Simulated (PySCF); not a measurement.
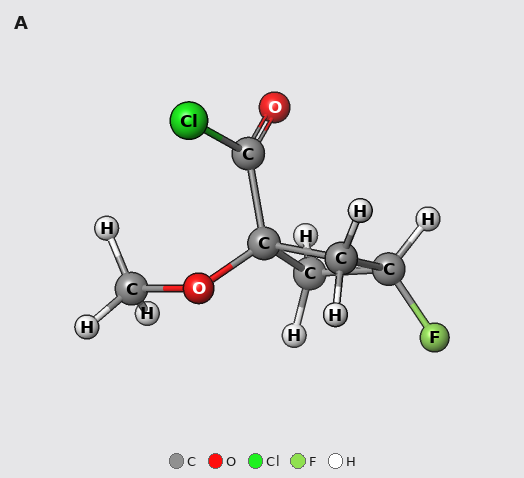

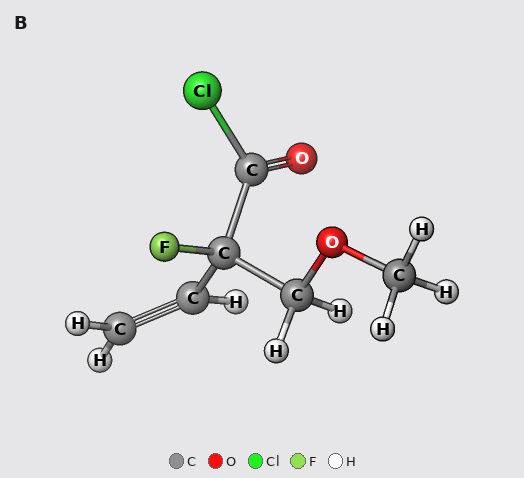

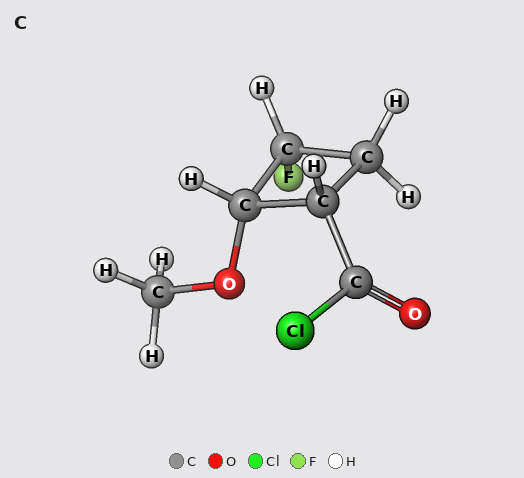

3 stationary structures of one formula. Geometries: GFN2-xTB. Electronic energies: PBE0/pcSseg-1 (PySCF 2.14.0), without zero-point energy. No frequency run is at hand to confirm each as a minimum. Each is one conformer, not always the lowest.

Question: How are they related?

Answer: They are constitutional isomers of C6H8ClFO2: A `CO[C@]1(C(=O)Cl)C[C@H](F)C1`, B `C=C[C@@](F)(COC)C(=O)Cl`, C `CO[C@@H]1[C@H](F)C[C@@H]1C(=O)Cl`.

Question: Which is lowest in energy, and by how much?

Answer: A is lowest; C lies 2.3 kcal/mol above it, B lies 7.9 kcal/mol above it.

Run times: 3 timed runs behind this (PBE0/pcSseg-1 NMR shielding; inputs of 18 atoms) needed 2.3 to 3.4 min of wall time each, on one thread (processor not recorded).
